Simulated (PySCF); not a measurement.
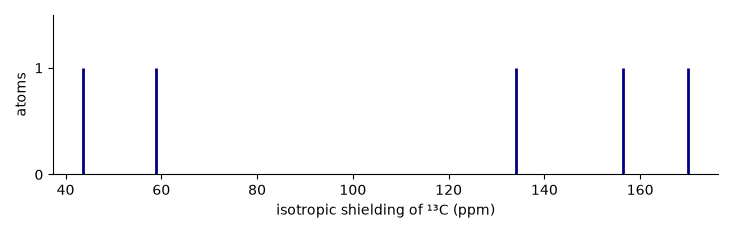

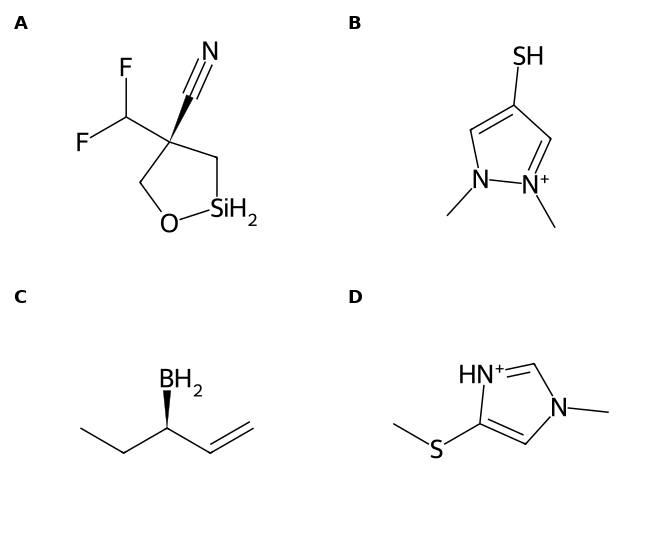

The sticks are computed shieldings of one of the molecules, for one fixed geometry (GFN2-xTB) with near-equal lines merged to their mean. Low shielding means a high chemical shift. Method: GIAO PBE0/pcSseg-1 NMR shielding, non-relativistic, gas phase (PySCF 2.14.0).

**Match the spectrum to a structure.**

C, `B[C@@H](C=C)CC`. Its 5 C atoms give lines at 43.7, 58.9, 134.0, 156.5, 169.9 ppm.

The geometry is semi-empirical. Around B such bond lengths and angles can be off by a tenth of an ångström or more and by several degrees, and values that hang on the shape move with them.

Time and hardware: 4 timed runs behind this (PBE0/pcSseg-1 NMR shielding; inputs of 17 atoms) took 26 to 45 s of wall time each, on one thread of Arm Neoverse V1. The hosts were shared with other jobs.
